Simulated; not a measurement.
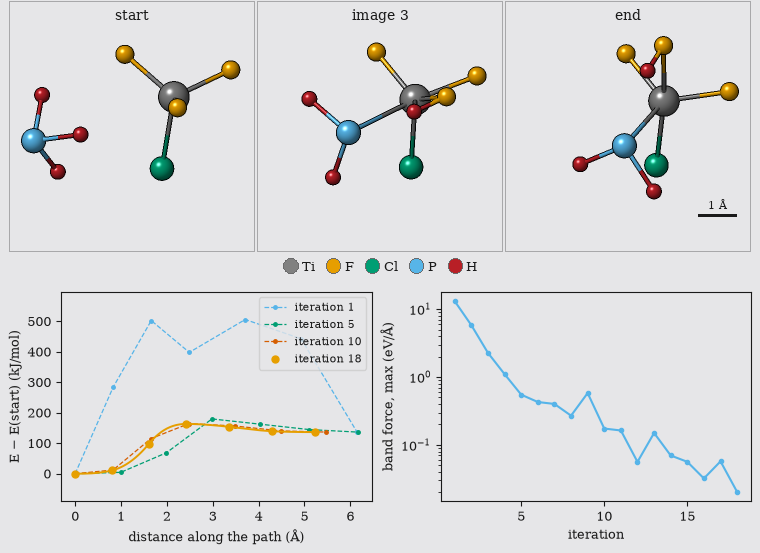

A nudged-elastic-band calculation for TiPH₃ClF₃, made up at the start of TiClF$_{3}$ and PH$_{3}$. Images are numbered from 0 (start) to 6 (end). The plot follows the band through its iterations. Style: ball-and-stick. Shown at a tilt.

Theory: RKS PBE/def2-SVP. Settings: 5 movable images; climbing image; force threshold 0.05 eV/Å; iteration limit 60; starting path through a guess of the saddle point.

Question: Judge this run.

Answer: The result is final at these settings. The band converged in 18 iterations. The largest component of the band force went from 13 to 0.02 eV/Å. The climbing image converged on the top of the path. Its vibrational analysis gives one imaginary mode (68i cm⁻¹), as a transition state must have. The first iteration put the highest image at 505.8 kJ/mol. The highest point, image 3, lies 163.3 kJ/mol above the start and 26.7 kJ/mol above the end; the end is at +136.5 kJ/mol relative to the start.

Limits of the set-up: the start holds two separate molecules, 2.7 Å apart at their closest, whose relative position is a soft coordinate and is computed without a dispersion correction.

Wall-clock times: PBE/def2-SVP vibrational analysis, 38 s; PBE/def2-SVP path search (9 atoms), 1.7 min. They ran on 4 threads of Intel Xeon Platinum 8488C (Sapphire Rapids). This isn't a like-for-like benchmark. The hosts were shared, so the times are rough. The program was a development build.
